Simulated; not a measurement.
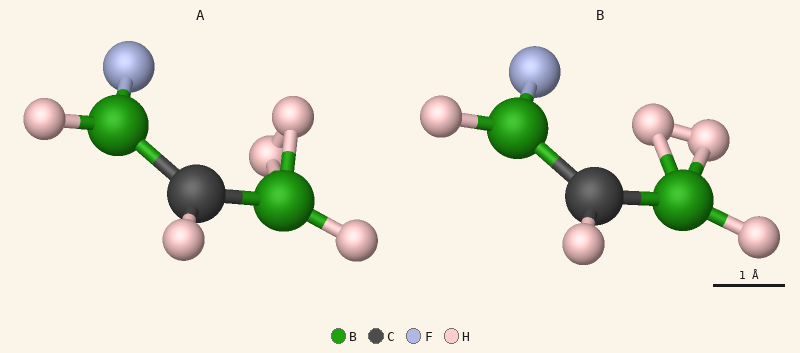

Two geometries of CH₅B₂F, drawn at one scale. One is the start of a relaxation, the other its converged end. Style: ball-and-stick. Shown from a free direction.

Computed with an electronic-structure code, RKS PBE0-D4/def2-TZVP. Settings: force threshold 0.005 eV/Å; at most 200 steps.

Which geometry has the lower energy?

Structure A is the relaxed one. The largest move after the best rigid fit is that of an H atom, 0.59 Å. Largest moves by element: H 0.59 Å, F 0.12 Å, C 0.06 Å, B 0.04 Å. Some distances before and after: B–H 1.535 → 1.421 Å, B–H 1.463 → 1.421 Å, B–F 1.376 → 1.344 Å, B–H 1.208 → 1.184 Å. Among the angles between lasting bonds that change: H–B–H 89.0° → 107.8°, C–B–H 124.5° → 106.0°, B–H–H 78.8° → 73.2°. After 28 accepted moves (32 points after the start) the energy has fallen by 2.00 kcal/mol. Largest force component: 0.71 eV/Å at the start, 0.0046 eV/Å at the end. The line search rejected the trial steps at points 14, 19, 24, 28 of the run, counted from 0. Cost: 2.3 min on 2 threads of Intel Xeon Platinum 8259CL @ 2.50GHz, with other jobs on the host.
